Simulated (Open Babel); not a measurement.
**Conformers calculation of CH6F2OSi2**

CH6F2OSi2, SMILES O[SiH2]C[SiH](F)F, computed with MMFF94 (Open Babel 3.2.1).

The geometry: force field.

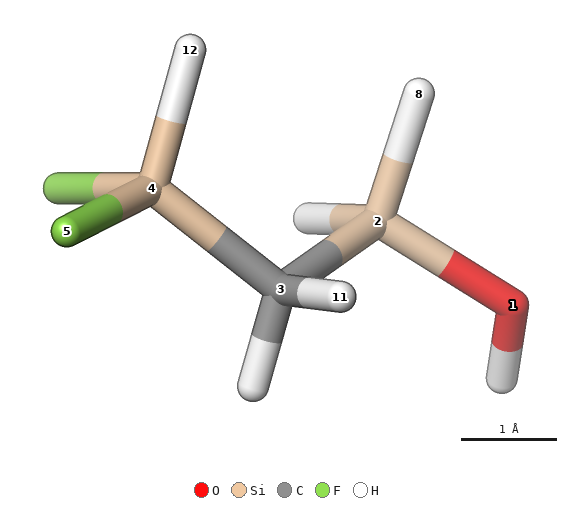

**Figure 1.** The structure (stick view, seen at a tilt; atoms are numbered from 1 in the order of the input). Bond lengths as drawn: C–H 1.09 to 1.11 Å, C–Si 1.74 to 1.84 Å, F–Si 1.61 to 1.65 Å, H–O 1.01 Å, H–Si 1.44 to 1.53 Å and O–Si 1.70 Å.

### Input (input.xyz)
```
12
molecule
O      1.548600     0.942500     1.968000
Si     0.155800     0.478600     1.114600
C      0.566700    -0.263400    -0.519000
Si    -0.923500    -0.807300    -1.227300
F     -0.675700    -1.606000    -2.606400
F     -1.894800     0.478500    -1.578400
H      1.863800     1.873300     1.742300
H     -0.517600    -0.476200     1.962700
H     -0.682700     1.698100     0.979000
H      1.102000     0.460200    -1.132300
H      1.272600    -1.109500    -0.352700
H     -1.738200    -1.723900    -0.316500
```

Run on 1 thread of Intel Xeon @ 2.50GHz (Skylake/Cascade Lake), 192 GiB of memory available, shared host.

Launch command:
```bash
obabel input.xyz -oxyz -O out.xyz --confab --conf 1000 --ecutoff 50 --rcutoff 1.0 --verbose
```

### Output
```
**Starting Confab 1.1.0
**To support, cite Journal of Cheminformatics, 2011, 3, 8.
..Input format = xyz
..Output format = xyz
..RMSD cutoff = 1
..Energy cutoff = 50
..Conformer cutoff = 1000
..Write input conformation? False
..Verbose? True

**Molecule 1
..title = molecule
..number of rotatable bonds = 2
....rotor 1 from 4 to 3 has 3 values
....rotor 2 from 3 to 2 has 3 values
..tot conformations = 9
..tot confs tested = 9
..below energy threshold = 9
....tree size = 6 confs = 3
....new tree size = 5 confs = 2
..generated 2 conformers

0 molecules converted
```

### Summary

```tsv
quantity	value
outcome	converged
peak memory	0.07 GiB
```

Timing: the Open Babel run behind this (12 atoms in its input) took 0.04 s of wall time on one thread of Intel Xeon Platinum 8259CL (Skylake/Cascade Lake). The machine was shared, so the time is rough.
